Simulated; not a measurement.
Run report: AlH₂ClO, single-point calculation

- system: AlH₂ClO
- method: MP2/6-311+G**, RHF

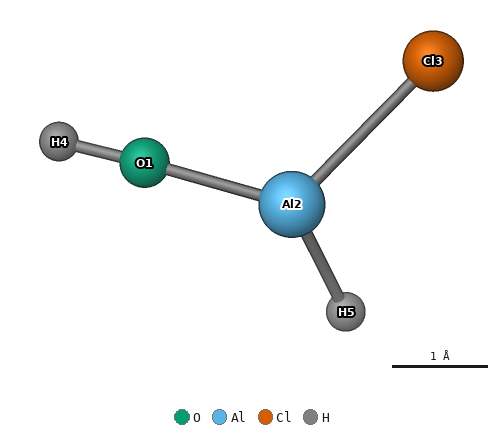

Fig. 1: The input geometry (ball-and-stick view, seen at a tilt; atoms are numbered from 1 in the order of the input). Sticks mark near contacts.

### Input file
```yaml
crystal:
  periodic: [false, false, false]
  atoms:
    - {symbol: O, position_ang: [1.653440, -0.043630, -0.752190]}
    - {symbol: Al, position_ang: [0.175980, -0.149290, -0.033920]}
    - {symbol: Cl, position_ang: [-0.163370, 1.023670, 1.699160]}
    - {symbol: H, position_ang: [2.484920, 0.006960, -1.196760]}
    - {symbol: H, position_ang: [-0.223330, -1.600530, 0.410250]}
basis:
  gaussian:
    orbitals: 6-311+G_st__st_.json
correlation:
  method: mp2
  frozen_orbitals: {Al: 5, Cl: 5, H: 0, O: 1}
```

Hardware: 1 thread of Intel Xeon @ 2.70GHz, 189 GiB of memory available, shared host.

Run as:
```bash
dft run input.yaml --threads 1 --pin off --max-ram 2610MiB --events-out events.jsonl --progress --plain --runs-dir runs
```

### Log
```
Functional definition: HF
  name "HF"
  exchange = exact_x
  correlation = 0
755 factors; integrals over basis functions are off by at most 1.0e-3 eV
mean field evaluation 1: about -21155.8562 eV, gradient 4.1e1 eV
mean field evaluation 2: about -21155.8654 eV, gradient 4.1e1 eV
mean field evaluation 4: about -21159.0209 eV, gradient 2.3e0 eV
mean field evaluation 8: about -21159.0461 eV, gradient 1.5e-1 eV
mean field -21159.04628251 eV, -777.5806087655 hartree, gradient 2.3e-6 eV, S^2 0.000000; 0 other end points of the search recorded, 0 dependent functions left out
11 core orbitals not correlated: weight in the atoms' cores, before any rotation towards them, 1.000 or more for the frozen orbitals, at most 0.000 for the correlated occupied ones
reference -21159.04628251 eV, -777.5806087655 hartree; 9, 9 occupied and 76, 76 virtual orbitals, 755 factors
second order -11.05595819 eV of doubles, -0.00000000 eV of singles
Total energy: -21170.10224070 eV, -777.9869077350 hartree
```

### Summary

| quantity | value |
| --- | --- |
| outcome | converged |
| total energy | −777.986908 hartree |
| SCF energy | −777.580609 hartree |
| MP2 energy | −777.986908 hartree |
| correlation energy | −0.406299 hartree |
| basis functions | 96 |
| SCF solution under orbital rotations | stable |
| wall time | 1.4 s |
| peak memory | 0.14 GiB |
